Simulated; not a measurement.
**Single-point calculation of Th2SbN2**

System: Th2SbN2 (I4/mmm, 5 atoms in the cell).
Method: DFT PBE, scalar-relativistic, plane waves, PAW, no spin polarisation.

Figures and captions count atoms from 1; the log counts them from 0 in places.

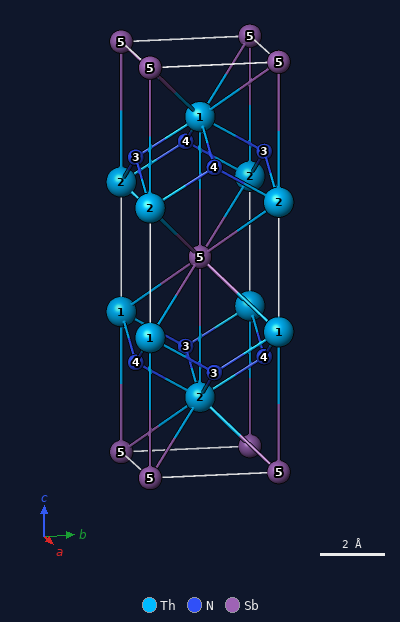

Figure 1. The structure (ball-and-stick view of the cell 2 times as large as that of the calculation, set on its symmetry axes, seen slightly off an axis; atoms are numbered from 1 in the order of the input).

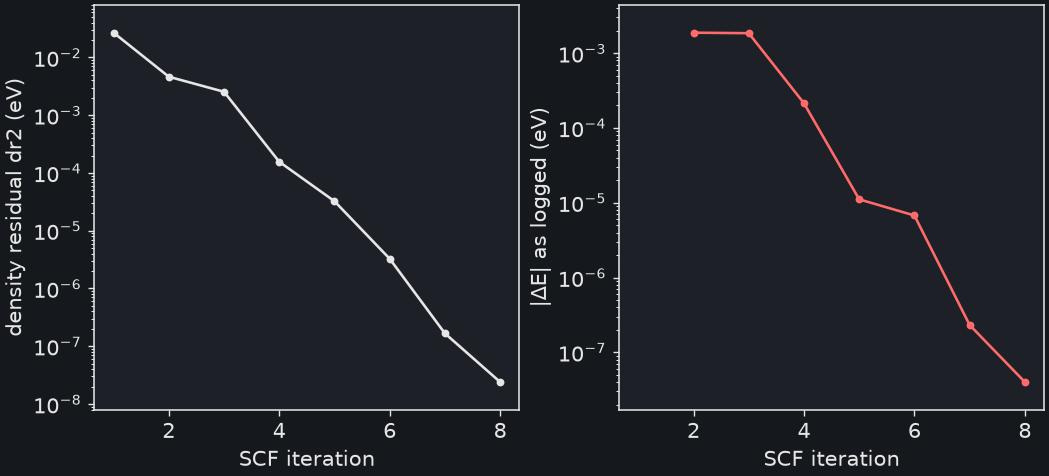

Figure 2. Convergence of the self-consistent field: density residual dr2 and size of the energy change against the SCF iteration. The residual falls at every step.

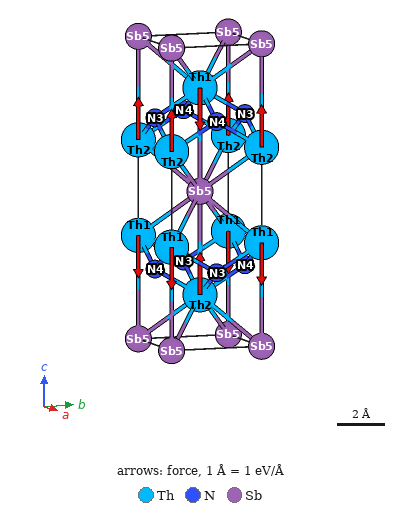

Figure 3. Forces on the atoms as red arrows (ball-and-stick view of the cell 2 times as large as that of the calculation, set on its symmetry axes, seen slightly off an axis; atoms are numbered from 1 in the order of the input). The largest act on Th1, Th2 (1.88 eV/Å). The geometry is not a stationary point of this energy.

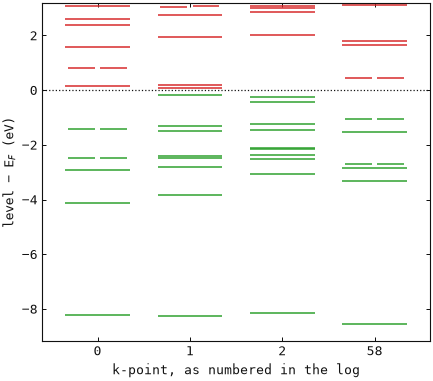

Figure 4. Kohn–Sham levels near the Fermi level (dotted) at the few k-points that the log prints; levels within 0.02 eV of each other stand side by side. The system is metallic on the full mesh.

These pictures come from the run below.

The input
```yaml
crystal:
  lattice:
    - [-2.0603314766, 2.0603314766, 6.5510539668]
    - [2.0603314766, -2.0603314766, 6.5510539668]
    - [2.0603314766, 2.0603314766, -6.5510539668]
  atoms:
    - { symbol: Th, position: [0.342, 0.342, 0.0] }
    - { symbol: Th, position: [0.658, 0.658, 0.0] }
    - { symbol: "N", position: [0.75, 0.25, 0.5] }
    - { symbol: "N", position: [0.25, 0.75, 0.5] }
    - { symbol: Sb, position: [0.0, 0.0, 0.0] }
basis:
  ecutwfc: 420
  ecutrho_ratio: 4
kpoints:
  mp_grid: { grid: [8, 8, 8] }
hamiltonian:
  xc: pbe
scf:
  occupations: { method: gaussian, width: 0.05 }
output:
  forces: true
  stress: true
  eigenvalues: true
```

Command:
```bash
dft run input.yaml --threads 8 --pin off --max-ram 12288MiB --backend cpu --events-out ev --progress --plain --runs-dir out
```

Output
```
basis.fft_grid_basis auto: the FFT boxes are laid along the combinations [[1, 0, 1], [0, 1, 1], [0, 0, 1]] of the cell's own vectors, 4.121, 4.121 and 7.170 Å long. The dense box has 30×30×48 points. Along the cell's own vectors, as sized, it would have 48×48×48, 2.56 times as many. Of the 16 symmetry operations that the crystal satisfies within crystal.symmetry.tolerance (time reversal apart; of a slab, those that keep its plane) the dense box along the cell's own vectors carries 16, and the one as laid loses 12 of those. basis.fft_grid_basis: typed keeps the cell's own vectors: state it where this run's energies or levels are differenced outside the engine with another run's, or held beside a run that keeps those vectors.
Engine: dft, aarch64-unknown-linux-gnu
Pseudopotentials: kind: paw
Pseudopotential: Th, paw, valence charge 12, recommended cutoff 420 eV (normal), Th.paw
Pseudopotential: N, paw, valence charge 5, recommended cutoff 420 eV (normal), N.paw
Pseudopotential: Sb, paw, valence charge 15, recommended cutoff 420 eV (normal), Sb.paw
Functional definition: PBE
  parameter kappa = 0.804
  parameter beta = 0.06672455060314922
  exchange = pbe_x(kappa = kappa, mu = beta*pi^2/3)
  correlation = pbe_c(beta = beta)
Crystal: 5 atoms, lattice volume = 111.236 Å³
Basis set: ecut = 420 eV, 2161 PW (Γ), FFT grids on a1+a3, a2+a3, a3, exchange–correlation on 60×60×96 points (8 copies of the dense FFT grid, shifted against one another)
Bands: 30, of which v1, the nominal top of the filled ones, is band 25 counted from 1 (24 counted from 0)
Symmetry: 16 space group operations
Space group: I4/mmm (ITA 139), of the structure as read, at distance tolerance 4.8e-5 Å
k-points: 59 of 512
Non-local potential: Th, projectors of the file, l = 0: 3, l = 1: 2, l = 2: 2, l = 3: 3
Non-local potential: N, projectors of the file, l = 0: 2, l = 1: 2, l = 2: 1
Non-local potential: Sb, projectors of the file, l = 0: 2, l = 1: 2, l = 2: 2, l = 3: 2
PAW form: soft (Blöchl's): semilocal exchange-correlation on the pseudo side does not see the compensation charge
PAW one-centre angular grid: Th, 590 points (default); XC on 64 Gauss nodes
PAW one-centre angular grid: N, 110 points (default); XC on 64 Gauss nodes
PAW one-centre angular grid: Sb, 590 points (default); XC on 64 Gauss nodes
Initial density: superposition of atomic densities (neutral atoms: chi_scale 0, normalization atom), corrected by the library's trained network
Initial wavefunctions: pseudopotential atomic-orbital guess
Functional: x = pbe(κ = 0.804, μ = 0.2195149727645171), c = pbe(β = 0.06672455060314922)
SCF iter   1: F=—  HF=-33727.111073 eV  |F-HF|=—  |Δ(HF+E_count)|=         —  Δρ=4.42e-3  dr2=2.68e-2  ethr=1.77e-3  ⟨swp⟩=6.0  Hψ=8109  notcnv=0
preconditioner: auto → Kerker (q_TF=auto, 2.380 Å⁻¹)  [metal: Δε(μ)=0.008 eV  Ē_g=10.916 eV  σ=0.050 eV  W_gap=0.09  n_scr=32 (ndim 8)  ℏωp=20.8 eV  f_vac=0.000  D(μ)=6.12/eV (n_scr^D=54)]
SCF iter   2: F=—  HF=-33727.112951 eV  |F-HF|=—  |Δ(HF+E_count)|=   1.88e-3  Δρ=2.30e-3  dr2=4.63e-3  ethr=5.47e-5  ⟨swp⟩=2.1  Hψ=2812  notcnv=0  defer=4
SCF iter   3: F=—  HF=-33727.114800 eV  |F-HF|=—  |Δ(HF+E_count)|=   1.85e-3  Δρ=1.09e-3  dr2=2.54e-3  ethr=9.46e-6  ⟨swp⟩=2.1  Hψ=2279  notcnv=0  defer=4
SCF iter   4: F=—  HF=-33727.115015 eV  |F-HF|=—  |Δ(HF+E_count)|=   2.14e-4  Δρ=3.03e-4  dr2=1.56e-4  ethr=5.19e-6  ⟨swp⟩=2.7  Hψ=2512  notcnv=0  defer=4
SCF iter   5: F=—  HF=-33727.115026 eV  |F-HF|=—  |Δ(HF+E_count)|=   1.11e-5  Δρ=1.37e-4  dr2=3.24e-5  ethr=3.18e-7  ⟨swp⟩=2.0  Hψ=2783  notcnv=0  defer=4
SCF iter   6: F=—  HF=-33727.115032 eV  |F-HF|=—  |Δ(HF+E_count)|=   6.76e-6  Δρ=5.43e-5  dr2=3.27e-6  ethr=6.61e-8  ⟨swp⟩=2.0  Hψ=3011  notcnv=0  defer=5
SCF iter   7: F=—  HF=-33727.115033 eV  |F-HF|=—  |Δ(HF+E_count)|=   2.32e-7  Δρ=1.22e-5  dr2=1.67e-7  ethr=6.68e-9  ⟨swp⟩=2.0  Hψ=3018  notcnv=0  defer=6
SCF iter   8: F=-33727.115033 eV  HF=-33727.115033 eV  |F-HF|=6.01e-9  |Δ(HF+E_count)|=   4.01e-8  Δρ=4.39e-6  dr2=2.40e-8  ethr=2.04e-10  ⟨swp⟩=11.3  Hψ=8187  notcnv=0
SCF 1 converged in 8 iterations: F = -33727.115033 eV  dr2 = 2.40e-8
  greatest PAW one-centre occupation: 0.995 electrons in one spin orbital (limit 2), on the Sb atom at site 4 (counted from 0), in its partial waves of l = 2
SCF converged after 8 iterations
Free energy (F): -33727.115033 eV
Harris-Foulkes:  -33727.115033 eV  (|F-HF|=6.01e-9)
Internal energy: -33727.106995 eV  (E = F + TS)
E sigma→0 (E₀):  -33727.111014 eV
Entropy (-TS):   -0.008038 eV (-1.608 meV/atom)
Fermi energy:    11.761864 eV
--- Per-component energies (eV) ---
  E_band       = -143.248696
  E_kinetic    = 918.654132
  E_local      = -2730.003354  (includes V_loc(G=0)·N_el)
  E_nonlocal   = 772.620717
  E_hartree    = 1063.558254
  E_xc         = -1036.417695
  E_vxc        = -604.130437  (∫ρ·V_xc dr)
  E_paw        = -28928.210647  (= ΣΔE_a)
  E_vpaw       = -627.500090  (= ΣTr[D̂ρ^β])
  E_aug_tail   = 0.000186  (compensation charges beyond the density's cutoff)
  E_ewald      = -3787.308588
  E_smearing   = -0.008038  (= −TS)
  E_closure    = 0.000000  (closes the sum)
  Σ components = -33727.115033   (vs F -33727.115033, Δ=0.00e0)
--- Forces (eV/Å), atoms counted from 1 ---
  atom   1  Th     0.00000000    -0.00000000    -1.87722253
  atom   2  Th     0.00000000    -0.00000000     1.87722253
  atom   3  N      0.00000000    -0.00000000     0.00000000
  atom   4  N      0.00000000    -0.00000000     0.00000000
  atom   5  Sb     0.00000000     0.00000000     0.00000000
  max |Σ_I F_I| component: 2.60e-18 eV/Å
--- Stress (GPa, compression-positive) ---
       -4.627673      -0.000000       0.000000
       -0.000000      -4.627673      -0.000000
        0.000000       0.000000      -1.813661
  P = ⅓ Tr σ = -3.6897 GPa (-36.897 kbar)
--- Band table (eV; the first three rows and the last of 59) ---
  k-point 0: bands = ["-26.3658", "-26.2588", "-16.0797", "-16.0721", "-15.9999", "-15.9999", "-15.9639", "-5.8017", "-4.5553", "-4.5553", "-4.1049", "-4.0667", "-4.0667", "-0.7293", "0.1986", "3.5353", "7.6193", "8.8552", "9.2659", "9.2659", "10.3469", "10.3469", "11.9233", "12.5818", "12.5818", "13.3337", "14.1631", "14.3824", "14.8562", "15.4053"]
  k-point 1: bands = ["-26.3533", "-26.2609", "-16.0804", "-16.0704", "-16.0002", "-16.0000", "-15.9633", "-5.8094", "-4.8514", "-4.6295", "-4.2258", "-4.1210", "-4.0573", "-0.3132", "0.5049", "3.4854", "7.9266", "8.9404", "9.2927", "9.3447", "10.2536", "10.4570", "11.5750", "11.8327", "11.9458", "13.7224", "14.5026", "14.8157", "14.8248", "14.9862"]
  k-point 2: bands = ["-26.3231", "-26.2662", "-16.0820", "-16.0663", "-16.0010", "-16.0006", "-15.9617", "-5.8649", "-5.4047", "-4.6899", "-4.4771", "-4.2493", "-4.0640", "0.5215", "1.0172", "3.5965", "8.6905", "9.2464", "9.3984", "9.6037", "9.6469", "10.2966", "10.5208", "11.3413", "11.5157", "13.7882", "14.6328", "14.7508", "14.8560", "15.2905"]
  k-point 58: bands = ["-26.3591", "-26.2657", "-16.0797", "-16.0721", "-15.9999", "-15.9999", "-15.9639", "-5.6571", "-4.5780", "-4.5780", "-4.3703", "-4.0401", "-4.0401", "-0.7297", "0.5253", "3.2007", "8.4474", "8.9124", "9.0779", "9.0779", "10.2304", "10.7183", "10.7183", "12.2144", "12.2144", "13.4301", "13.5520", "14.8657", "14.9625", "15.4907"]
```

Key numbers

```json
{"quantity": "outcome", "value": "converged"}
{"quantity": "space group (tolerance 0.01 Å)", "value": "I4/mmm (139)"}
{"quantity": "electrons treated", "value": "49"}
{"quantity": "free energy", "value": "−33727.1150 eV"}
{"quantity": "Fermi energy", "value": "11.762 eV"}
{"quantity": "gap on the k-point mesh", "value": "none (metallic)"}
{"quantity": "pressure", "value": "−3.69 GPa"}
{"quantity": "largest force (length of the vector)", "value": "1.877 eV/Å"}
{"quantity": "hardware", "value": "8 threads of Arm Neoverse N1, 24 GiB of memory available, shared host"}
{"quantity": "wall time", "value": "3.9 s (CPU time 25 s)"}
{"quantity": "peak memory", "value": "0.62 GiB"}
```

Remarks

Spin–orbit coupling is left out, which matters for Th. The cell holds an odd number of electrons but the run has no spin polarisation, so it comes out as a metal.
